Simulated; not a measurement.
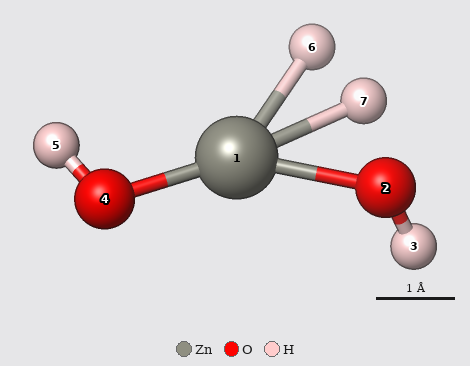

The starting structure (ball-and-stick view, seen at a tilt; atoms are numbered from 1 in the order of the input). Sticks mark near contacts. Bond lengths as drawn: H–O 0.98 Å, H–Zn 1.86 to 1.90 Å and O–Zn 1.80 to 1.95 Å.

## Run report: ZnH₄O₂, molecular dynamics (part 1 of 5)

ZnH₄O₂, computed with RKS PBE/def2-SVP.

It belongs to a series of runs on one base structure; here: dynamics from the highest image of the converged band. Figures and captions count atoms from 1; the log counts them from 0 in places.

### Input
```yaml
crystal:
  periodic: [false, false, false]
  atoms:
    - { symbol: Zn, position_ang: [0.234597, -0.178429, -0.005568] }
    - { symbol: O, position_ang: [0.02357, 0.195009, 1.900748] }
    - { symbol: H, position_ang: [-0.596631, -0.360116, 2.414875] }
    - { symbol: O, position_ang: [-0.50199, -0.226265, -1.645462] }
    - { symbol: H, position_ang: [0.162601, -0.521661, -2.296262] }
    - { symbol: H, position_ang: [1.856043, -0.602435, 0.879847] }
    - { symbol: H, position_ang: [1.199909, -0.346703, 1.579625] }
basis:
  gaussian: { orbitals: def2-SVP }
hamiltonian:
  xc: pbe
md:
  timestep: 0.5
  n_steps: 200
  ensemble: nve
  temperature: 300.0
  initial_velocities: maxwell_boltzmann
  seed: 3180
```

Launch command:
```bash
dft run input.yaml --threads 2 --pin off --max-ram 3072MiB --backend cpu --events-out ev --progress --plain --runs-dir out
```

### Output
```
Engine: dft, aarch64-unknown-linux-gnu
Functional definition: PBE
  parameter kappa = 0.804
  parameter beta = 0.06672455060314922
  exchange = pbe_x(kappa = kappa, mu = beta*pi^2/3)
  correlation = pbe_c(beta = beta)
876 factors; their error is unknown
mean field evaluation 1: about -52541.5850 eV, gradient 9.2e1 eV
mean field evaluation 2: about -52411.8770 eV, gradient 2.4e2 eV
mean field evaluation 4: about -52553.6756 eV, gradient 3.6e1 eV
mean field evaluation 8: about -52555.9923 eV, gradient 1.3e-1 eV
mean field evaluation 16: about -52555.9549 eV, gradient 8.9e-5 eV
mean field -52555.95494049 eV, -1931.3957203574 hartree, gradient 2.4e-5 eV, S^2 0.000000; 0 other end points of the search recorded, 0 dependent functions left out
the calculation of the forces begins
reference -52555.95498660 eV, -1931.3957220519 hartree; 25, 25 occupied and 54, 54 virtual orbitals, 876 factors
md step     0: t =     0.00 fs  T =   300.0 K  F+E_penalty+E_count = -52555.95494049 eV  E_kin = 0.193890 eV  conserved = -52555.76105050 eV  (26 SCF iters)
these checks for a lower state are left out or cut short: starts, cluster_reference, orbital_swaps, neighbouring_geometries, increment
876 factors; their error is unknown
mean field -52555.95080473 eV, -1931.3955683708 hartree, gradient 7.0e-6 eV, S^2 0.000000; 0 other end points of the search recorded, 0 dependent functions left out
the calculation of the forces begins
reference -52555.95085091 eV, -1931.3955700680 hartree; 25, 25 occupied and 54, 54 virtual orbitals, 876 factors
md step     1: t =     0.50 fs  T =   293.9 K  F+E_penalty+E_count = -52555.95080473 eV  E_kin = 0.189917 eV  conserved = -52555.76088810 eV  (30 SCF iters)
[... from here on the SCF iterations and repeated set-up lines of each step are left out, up to the last step ...]
md step     2: t =     1.00 fs  T =   277.3 K  F+E_penalty+E_count = -52555.93981541 eV  E_kin = 0.179210 eV  conserved = -52555.76060519 eV  (29 SCF iters)
md step     3: t =     1.50 fs  T =   256.7 K  F+E_penalty+E_count = -52555.92623936 eV  E_kin = 0.165918 eV  conserved = -52555.76032117 eV  (30 SCF iters)
md step     4: t =     2.00 fs  T =   238.8 K  F+E_penalty+E_count = -52555.91447331 eV  E_kin = 0.154347 eV  conserved = -52555.76012595 eV  (30 SCF iters)
md step     5: t =     2.50 fs  T =   228.2 K  F+E_penalty+E_count = -52555.90757816 eV  E_kin = 0.147509 eV  conserved = -52555.76006905 eV  (30 SCF iters)
md step     6: t =     3.00 fs  T =   226.3 K  F+E_penalty+E_count = -52555.90644899 eV  E_kin = 0.146288 eV  conserved = -52555.76016129 eV  (30 SCF iters)
md step     7: t =     3.50 fs  T =   230.9 K  F+E_penalty+E_count = -52555.90963352 eV  E_kin = 0.149259 eV  conserved = -52555.76037461 eV  (30 SCF iters)
md step     8: t =     4.00 fs  T =   237.0 K  F+E_penalty+E_count = -52555.91380722 eV  E_kin = 0.153168 eV  conserved = -52555.76063964 eV  (30 SCF iters)
md step     9: t =     4.50 fs  T =   238.4 K  F+E_penalty+E_count = -52555.91493424 eV  E_kin = 0.154090 eV  conserved = -52555.76084470 eV  (30 SCF iters)
md step    10: t =     5.00 fs  T =   230.8 K  F+E_penalty+E_count = -52555.91003297 eV  E_kin = 0.149165 eV  conserved = -52555.76086806 eV  (30 SCF iters)
md step    11: t =     5.50 fs  T =   214.1 K  F+E_penalty+E_count = -52555.89901782 eV  E_kin = 0.138370 eV  conserved = -52555.76064760 eV  (30 SCF iters)
md step    12: t =     6.00 fs  T =   193.8 K  F+E_penalty+E_count = -52555.88552719 eV  E_kin = 0.125264 eV  conserved = -52555.76026281 eV  (30 SCF iters)
md step    13: t =     6.50 fs  T =   178.9 K  F+E_penalty+E_count = -52555.87558605 eV  E_kin = 0.115650 eV  conserved = -52555.75993655 eV  (30 SCF iters)
md step    14: t =     7.00 fs  T =   176.9 K  F+E_penalty+E_count = -52555.87421311 eV  E_kin = 0.114322 eV  conserved = -52555.75989123 eV  (29 SCF iters)
md step    15: t =     7.50 fs  T =   188.7 K  F+E_penalty+E_count = -52555.88213408 eV  E_kin = 0.121974 eV  conserved = -52555.76016040 eV  (30 SCF iters)
md step    16: t =     8.00 fs  T =   208.5 K  F+E_penalty+E_count = -52555.89529351 eV  E_kin = 0.134735 eV  conserved = -52555.76055857 eV  (30 SCF iters)
md step    17: t =     8.50 fs  T =   227.1 K  F+E_penalty+E_count = -52555.90758848 eV  E_kin = 0.146744 eV  conserved = -52555.76084485 eV  (27 SCF iters)
md step    18: t =     9.00 fs  T =   237.7 K  F+E_penalty+E_count = -52555.91450151 eV  E_kin = 0.153605 eV  conserved = -52555.76089661 eV  (29 SCF iters)
md step    19: t =     9.50 fs  T =   238.8 K  F+E_penalty+E_count = -52555.91508065 eV  E_kin = 0.154337 eV  conserved = -52555.76074391 eV  (29 SCF iters)
md step    20: t =    10.00 fs  T =   233.8 K  F+E_penalty+E_count = -52555.91162035 eV  E_kin = 0.151121 eV  conserved = -52555.76049922 eV  (30 SCF iters)
md step    21: t =    10.50 fs  T =   228.6 K  F+E_penalty+E_count = -52555.90799698 eV  E_kin = 0.147719 eV  conserved = -52555.76027772 eV  (30 SCF iters)
md step    22: t =    11.00 fs  T =   228.5 K  F+E_penalty+E_count = -52555.90786124 eV  E_kin = 0.147705 eV  conserved = -52555.76015610 eV  (30 SCF iters)
md step    23: t =    11.50 fs  T =   237.1 K  F+E_penalty+E_count = -52555.91337249 eV  E_kin = 0.153208 eV  conserved = -52555.76016473 eV  (30 SCF iters)
md step    24: t =    12.00 fs  T =   254.3 K  F+E_penalty+E_count = -52555.92465776 eV  E_kin = 0.164365 eV  conserved = -52555.76029325 eV  (29 SCF iters)
md step    25: t =    12.50 fs  T =   277.7 K  F+E_penalty+E_count = -52555.93994901 eV  E_kin = 0.179453 eV  conserved = -52555.76049583 eV  (30 SCF iters)
md step    26: t =    13.00 fs  T =   302.7 K  F+E_penalty+E_count = -52555.95631345 eV  E_kin = 0.195617 eV  conserved = -52555.76069660 eV  (30 SCF iters)
md step    27: t =    13.50 fs  T =   325.0 K  F+E_penalty+E_count = -52555.97086909 eV  E_kin = 0.210066 eV  conserved = -52555.76080312 eV  (30 SCF iters)
md step    28: t =    14.00 fs  T =   342.7 K  F+E_penalty+E_count = -52555.98223709 eV  E_kin = 0.221497 eV  conserved = -52555.76074022 eV  (30 SCF iters)
md step    29: t =    14.50 fs  T =   357.6 K  F+E_penalty+E_count = -52555.99165641 eV  E_kin = 0.231147 eV  conserved = -52555.76050990 eV  (30 SCF iters)
md step    30: t =    15.00 fs  T =   375.4 K  F+E_penalty+E_count = -52556.00284984 eV  E_kin = 0.242610 eV  conserved = -52555.76023984 eV  (30 SCF iters)
md step    31: t =    15.50 fs  T =   402.1 K  F+E_penalty+E_count = -52556.02000344 eV  E_kin = 0.259863 eV  conserved = -52555.76014030 eV  (30 SCF iters)
md step    32: t =    16.00 fs  T =   439.8 K  F+E_penalty+E_count = -52556.04461716 eV  E_kin = 0.284273 eV  conserved = -52555.76034428 eV  (30 SCF iters)
md step    33: t =    16.50 fs  T =   484.0 K  F+E_penalty+E_count = -52556.07357658 eV  E_kin = 0.312808 eV  conserved = -52555.76076889 eV  (30 SCF iters)
md step    34: t =    17.00 fs  T =   524.9 K  F+E_penalty+E_count = -52556.10039768 eV  E_kin = 0.339232 eV  conserved = -52555.76116604 eV  (30 SCF iters)
md step    35: t =    17.50 fs  T =   553.3 K  F+E_penalty+E_count = -52556.11891613 eV  E_kin = 0.357601 eV  conserved = -52555.76131547 eV  (30 SCF iters)
md step    36: t =    18.00 fs  T =   565.5 K  F+E_penalty+E_count = -52556.12664357 eV  E_kin = 0.365481 eV  conserved = -52555.76116279 eV  (27 SCF iters)
md step    37: t =    18.50 fs  T =   564.6 K  F+E_penalty+E_count = -52556.12572688 eV  E_kin = 0.364923 eV  conserved = -52555.76080396 eV  (30 SCF iters)
md step    38: t =    19.00 fs  T =   558.9 K  F+E_penalty+E_count = -52556.12158313 eV  E_kin = 0.361186 eV  conserved = -52555.76039739 eV  (30 SCF iters)
md step    39: t =    19.50 fs  T =   557.6 K  F+E_penalty+E_count = -52556.12048861 eV  E_kin = 0.360403 eV  conserved = -52555.76008541 eV  (30 SCF iters)
md step    40: t =    20.00 fs  T =   568.4 K  F+E_penalty+E_count = -52556.12731071 eV  E_kin = 0.367348 eV  conserved = -52555.75996305 eV  (28 SCF iters)
md step    41: t =    20.50 fs  T =   594.0 K  F+E_penalty+E_count = -52556.14395589 eV  E_kin = 0.383884 eV  conserved = -52555.76007147 eV  (28 SCF iters)
md step    42: t =    21.00 fs  T =   631.8 K  F+E_penalty+E_count = -52556.16870854 eV  E_kin = 0.408315 eV  conserved = -52555.76039318 eV  (28 SCF iters)
md step    43: t =    21.50 fs  T =   674.2 K  F+E_penalty+E_count = -52556.19655003 eV  E_kin = 0.435707 eV  conserved = -52555.76084295 eV  (28 SCF iters)
md step    44: t =    22.00 fs  T =   710.7 K  F+E_penalty+E_count = -52556.22057515 eV  E_kin = 0.459310 eV  conserved = -52555.76126496 eV  (27 SCF iters)
md step    45: t =    22.50 fs  T =   731.9 K  F+E_penalty+E_count = -52556.23449013 eV  E_kin = 0.473030 eV  conserved = -52555.76146007 eV  (27 SCF iters)
md step    46: t =    23.00 fs  T =   734.0 K  F+E_penalty+E_count = -52556.23565663 eV  E_kin = 0.474379 eV  conserved = -52555.76127752 eV  (27 SCF iters)
md step    47: t =    23.50 fs  T =   721.8 K  F+E_penalty+E_count = -52556.22725447 eV  E_kin = 0.466509 eV  conserved = -52555.76074527 eV  (27 SCF iters)
md step    48: t =    24.00 fs  T =   707.9 K  F+E_penalty+E_count = -52556.21764588 eV  E_kin = 0.457508 eV  conserved = -52555.76013773 eV  (27 SCF iters)
md step    49: t =    24.50 fs  T =   706.0 K  F+E_penalty+E_count = -52556.21611865 eV  E_kin = 0.456274 eV  conserved = -52555.75984468 eV  (27 SCF iters)
md step    50: t =    25.00 fs  T =   722.6 K  F+E_penalty+E_count = -52556.22707779 eV  E_kin = 0.467000 eV  conserved = -52555.76007823 eV  (27 SCF iters)
md step    51: t =    25.50 fs  T =   752.4 K  F+E_penalty+E_count = -52556.24693701 eV  E_kin = 0.486248 eV  conserved = -52555.76068940 eV  (28 SCF iters)
md step    52: t =    26.00 fs  T =   781.4 K  F+E_penalty+E_count = -52556.26631548 eV  E_kin = 0.505022 eV  conserved = -52555.76129340 eV  (28 SCF iters)
md step    53: t =    26.50 fs  T =   795.5 K  F+E_penalty+E_count = -52556.27573475 eV  E_kin = 0.514162 eV  conserved = -52555.76157316 eV  (29 SCF iters)
md step    54: t =    27.00 fs  T =   787.7 K  F+E_penalty+E_count = -52556.27051374 eV  E_kin = 0.509067 eV  conserved = -52555.76144710 eV  (29 SCF iters)
md step    55: t =    27.50 fs  T =   760.0 K  F+E_penalty+E_count = -52556.25221370 eV  E_kin = 0.491178 eV  conserved = -52555.76103581 eV  (29 SCF iters)
md step    56: t =    28.00 fs  T =   721.7 K  F+E_penalty+E_count = -52556.22696821 eV  E_kin = 0.466435 eV  conserved = -52555.76053278 eV  (27 SCF iters)
md step    57: t =    28.50 fs  T =   684.5 K  F+E_penalty+E_count = -52556.20252931 eV  E_kin = 0.442421 eV  conserved = -52555.76010880 eV  (30 SCF iters)
md step    58: t =    29.00 fs  T =   658.6 K  F+E_penalty+E_count = -52556.18553777 eV  E_kin = 0.425662 eV  conserved = -52555.75987538 eV  (29 SCF iters)
md step    59: t =    29.50 fs  T =   649.5 K  F+E_penalty+E_count = -52556.17967221 eV  E_kin = 0.419787 eV  conserved = -52555.75988514 eV  (28 SCF iters)
md step    60: t =    30.00 fs  T =   657.0 K  F+E_penalty+E_count = -52556.18476917 eV  E_kin = 0.424635 eV  conserved = -52555.76013466 eV  (28 SCF iters)
md step    61: t =    30.50 fs  T =   675.1 K  F+E_penalty+E_count = -52556.19689386 eV  E_kin = 0.436334 eV  conserved = -52555.76056032 eV  (28 SCF iters)
md step    62: t =    31.00 fs  T =   693.8 K  F+E_penalty+E_count = -52556.20942814 eV  E_kin = 0.448400 eV  conserved = -52555.76102804 eV  (30 SCF iters)
md step    63: t =    31.50 fs  T =   702.3 K  F+E_penalty+E_count = -52556.21526920 eV  E_kin = 0.453926 eV  conserved = -52555.76134292 eV  (30 SCF iters)
md step    64: t =    32.00 fs  T =   694.1 K  F+E_penalty+E_count = -52556.20989753 eV  E_kin = 0.448587 eV  conserved = -52555.76131038 eV  (30 SCF iters)
md step    65: t =    32.50 fs  T =   670.6 K  F+E_penalty+E_count = -52556.19427199 eV  E_kin = 0.433409 eV  conserved = -52555.76086345 eV  (30 SCF iters)
md step    66: t =    33.00 fs  T =   642.8 K  F+E_penalty+E_count = -52556.17563048 eV  E_kin = 0.415446 eV  conserved = -52555.76018406 eV  (29 SCF iters)
md step    67: t =    33.50 fs  T =   626.4 K  F+E_penalty+E_count = -52556.16452985 eV  E_kin = 0.404862 eV  conserved = -52555.75966835 eV  (30 SCF iters)
md step    68: t =    34.00 fs  T =   633.1 K  F+E_penalty+E_count = -52556.16884578 eV  E_kin = 0.409181 eV  conserved = -52555.75966524 eV  (30 SCF iters)
md step    69: t =    34.50 fs  T =   662.9 K  F+E_penalty+E_count = -52556.18861698 eV  E_kin = 0.428429 eV  conserved = -52555.76018780 eV  (30 SCF iters)
md step    70: t =    35.00 fs  T =   703.9 K  F+E_penalty+E_count = -52556.21585418 eV  E_kin = 0.454951 eV  conserved = -52555.76090311 eV  (28 SCF iters)
md step    71: t =    35.50 fs  T =   739.7 K  F+E_penalty+E_count = -52556.23946027 eV  E_kin = 0.478050 eV  conserved = -52555.76141013 eV  (28 SCF iters)
md step    72: t =    36.00 fs  T =   757.8 K  F+E_penalty+E_count = -52556.25130187 eV  E_kin = 0.489795 eV  conserved = -52555.76150639 eV  (29 SCF iters)
md step    73: t =    36.50 fs  T =   755.4 K  F+E_penalty+E_count = -52556.24947264 eV  E_kin = 0.488237 eV  conserved = -52555.76123576 eV  (29 SCF iters)
md step    74: t =    37.00 fs  T =   738.1 K  F+E_penalty+E_count = -52556.23784190 eV  E_kin = 0.477064 eV  conserved = -52555.76077799 eV  (28 SCF iters)
md step    75: t =    37.50 fs  T =   716.5 K  F+E_penalty+E_count = -52556.22339923 eV  E_kin = 0.463076 eV  conserved = -52555.76032368 eV  (26 SCF iters)
md step    76: t =    38.00 fs  T =   701.3 K  F+E_penalty+E_count = -52556.21325279 eV  E_kin = 0.453239 eV  conserved = -52555.76001329 eV  (28 SCF iters)
md step    77: t =    38.50 fs  T =   700.0 K  F+E_penalty+E_count = -52556.21232166 eV  E_kin = 0.452396 eV  conserved = -52555.75992561 eV  (28 SCF iters)
md step    78: t =    39.00 fs  T =   714.7 K  F+E_penalty+E_count = -52556.22201149 eV  E_kin = 0.461931 eV  conserved = -52555.76008095 eV  (28 SCF iters)
md step    79: t =    39.50 fs  T =   741.8 K  F+E_penalty+E_count = -52556.23987846 eV  E_kin = 0.479439 eV  conserved = -52555.76043931 eV  (28 SCF iters)
md step    80: t =    40.00 fs  T =   772.8 K  F+E_penalty+E_count = -52556.26032431 eV  E_kin = 0.499434 eV  conserved = -52555.76089006 eV  (28 SCF iters)
md step    81: t =    40.50 fs  T =   797.1 K  F+E_penalty+E_count = -52556.27643968 eV  E_kin = 0.515188 eV  conserved = -52555.76125152 eV  (28 SCF iters)
md step    82: t =    41.00 fs  T =   807.0 K  F+E_penalty+E_count = -52556.28290310 eV  E_kin = 0.521587 eV  conserved = -52555.76131596 eV  (28 SCF iters)
md step    83: t =    41.50 fs  T =   801.7 K  F+E_penalty+E_count = -52556.27912975 eV  E_kin = 0.518163 eV  conserved = -52555.76096632 eV  (28 SCF iters)
md step    84: t =    42.00 fs  T =   790.0 K  F+E_penalty+E_count = -52556.27086315 eV  E_kin = 0.510545 eV  conserved = -52555.76031805 eV  (28 SCF iters)
md step    85: t =    42.50 fs  T =   786.7 K  F+E_penalty+E_count = -52556.26820015 eV  E_kin = 0.508461 eV  conserved = -52555.75973963 eV  (28 SCF iters)
md step    86: t =    43.00 fs  T =   805.1 K  F+E_penalty+E_count = -52556.27996841 eV  E_kin = 0.520338 eV  conserved = -52555.75963012 eV  (28 SCF iters)
md step    87: t =    43.50 fs  T =   847.5 K  F+E_penalty+E_count = -52556.30782072 eV  E_kin = 0.547727 eV  conserved = -52555.76009364 eV  (27 SCF iters)
md step    88: t =    44.00 fs  T =   903.4 K  F+E_penalty+E_count = -52556.34471886 eV  E_kin = 0.583874 eV  conserved = -52555.76084444 eV  (27 SCF iters)
md step    89: t =    44.50 fs  T =   955.7 K  F+E_penalty+E_count = -52556.37913508 eV  E_kin = 0.617683 eV  conserved = -52555.76145253 eV  (27 SCF iters)
md step    90: t =    45.00 fs  T =   990.0 K  F+E_penalty+E_count = -52556.40149553 eV  E_kin = 0.639842 eV  conserved = -52555.76165310 eV  (27 SCF iters)
md step    91: t =    45.50 fs  T =  1000.9 K  F+E_penalty+E_count = -52556.40834570 eV  E_kin = 0.646899 eV  conserved = -52555.76144717 eV  (27 SCF iters)
md step    92: t =    46.00 fs  T =   992.7 K  F+E_penalty+E_count = -52556.40257443 eV  E_kin = 0.641572 eV  conserved = -52555.76100227 eV  (27 SCF iters)
md step    93: t =    46.50 fs  T =   975.5 K  F+E_penalty+E_count = -52556.39096094 eV  E_kin = 0.630440 eV  conserved = -52555.76052080 eV  (27 SCF iters)
md step    94: t =    47.00 fs  T =   960.6 K  F+E_penalty+E_count = -52556.38102692 eV  E_kin = 0.620866 eV  conserved = -52555.76016132 eV  (26 SCF iters)
md step    95: t =    47.50 fs  T =   956.9 K  F+E_penalty+E_count = -52556.37845923 eV  E_kin = 0.618439 eV  conserved = -52555.76002068 eV  (27 SCF iters)
md step    96: t =    48.00 fs  T =   967.6 K  F+E_penalty+E_count = -52556.38550955 eV  E_kin = 0.625378 eV  conserved = -52555.76013189 eV  (27 SCF iters)
md step    97: t =    48.50 fs  T =   990.2 K  F+E_penalty+E_count = -52556.40043079 eV  E_kin = 0.639965 eV  conserved = -52555.76046628 eV  (28 SCF iters)
md step    98: t =    49.00 fs  T =  1016.7 K  F+E_penalty+E_count = -52556.41798626 eV  E_kin = 0.657065 eV  conserved = -52555.76092172 eV  (27 SCF iters)
md step    99: t =    49.50 fs  T =  1036.4 K  F+E_penalty+E_count = -52556.43115929 eV  E_kin = 0.669839 eV  conserved = -52555.76131992 eV  (26 SCF iters)
md step   100: t =    50.00 fs  T =  1040.6 K  F+E_penalty+E_count = -52556.43400532 eV  E_kin = 0.672559 eV  conserved = -52555.76144653 eV  (27 SCF iters)
md step   101: t =    50.50 fs  T =  1027.0 K  F+E_penalty+E_count = -52556.42492963 eV  E_kin = 0.663771 eV  conserved = -52555.76115879 eV  (26 SCF iters)
md step   102: t =    51.00 fs  T =  1002.9 K  F+E_penalty+E_count = -52556.40870007 eV  E_kin = 0.648172 eV  conserved = -52555.76052834 eV  (26 SCF iters)
md step   103: t =    51.50 fs  T =   982.9 K  F+E_penalty+E_count = -52556.39514565 eV  E_kin = 0.635260 eV  conserved = -52555.75988527 eV  (26 SCF iters)
md step   104: t =    52.00 fs  T =   981.7 K  F+E_penalty+E_count = -52556.39408804 eV  E_kin = 0.634453 eV  conserved = -52555.75963513 eV  (26 SCF iters)
md step   105: t =    52.50 fs  T =  1004.8 K  F+E_penalty+E_count = -52556.40932036 eV  E_kin = 0.649378 eV  conserved = -52555.75994194 eV  (26 SCF iters)
md step   106: t =    53.00 fs  T =  1045.3 K  F+E_penalty+E_count = -52556.43619894 eV  E_kin = 0.675609 eV  conserved = -52555.76059039 eV  (26 SCF iters)
md step   107: t =    53.50 fs  T =  1088.7 K  F+E_penalty+E_count = -52556.46479610 eV  E_kin = 0.703616 eV  conserved = -52555.76117963 eV  (26 SCF iters)
md step   108: t =    54.00 fs  T =  1120.9 K  F+E_penalty+E_count = -52556.48588056 eV  E_kin = 0.724454 eV  conserved = -52555.76142632 eV  (26 SCF iters)
md step   109: t =    54.50 fs  T =  1135.7 K  F+E_penalty+E_count = -52556.49532581 eV  E_kin = 0.734032 eV  conserved = -52555.76129422 eV  (26 SCF iters)
md step   110: t =    55.00 fs  T =  1135.6 K  F+E_penalty+E_count = -52556.49487612 eV  E_kin = 0.733952 eV  conserved = -52555.76092436 eV  (27 SCF iters)
md step   111: t =    55.50 fs  T =  1128.9 K  F+E_penalty+E_count = -52556.49012218 eV  E_kin = 0.729615 eV  conserved = -52555.76050710 eV  (27 SCF iters)
md step   112: t =    56.00 fs  T =  1125.4 K  F+E_penalty+E_count = -52556.48754812 eV  E_kin = 0.727346 eV  conserved = -52555.76020167 eV  (27 SCF iters)
md step   113: t =    56.50 fs  T =  1132.4 K  F+E_penalty+E_count = -52556.49196027 eV  E_kin = 0.731850 eV  conserved = -52555.76011058 eV  (27 SCF iters)
```

Timing: the PBE/def2-SVP dynamics run behind this (7 atoms in its input) took 3.5 min (wall time) on 2 threads of Arm Neoverse V1, with a peak memory of 0.16 GiB. The host was shared, so the time is rough. The program was a development build.
